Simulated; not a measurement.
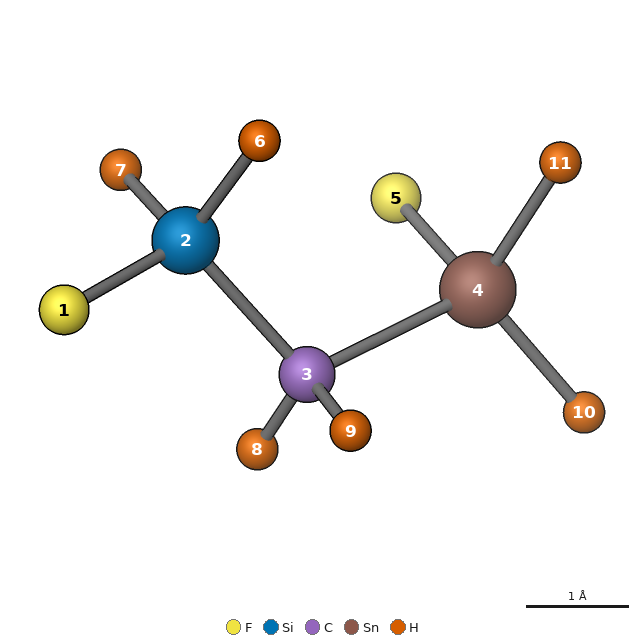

Orthographic view with a scale bar. Computed geometry: PBE-D4/def2-SVP optimisation. No frequency run is at hand to confirm it as a minimum.

Reconstruct the coordinates (Å) as seen: x to the right, y up, z towards the viewer, origin at the mean of the atomic positions.

```xyz
11
CH6F2SiSn
F   -2.56  -0.21   1.72
Si  -1.36   0.48   0.82
C   -0.17  -0.84   0.24
Sn   1.51  -0.01  -0.86
F    0.71   0.89  -2.41
H   -0.63   1.46   1.70
H   -2.00   1.17  -0.35
H   -0.65  -1.58  -0.44
H    0.26  -1.39   1.10
H    2.56  -1.21  -1.52
H    2.33   1.24   0.01
```

The run behind this (11 atoms in its input) took 14 s of wall time on 2 threads of AMD EPYC 7R13. The host was shared, and the program was a development build.
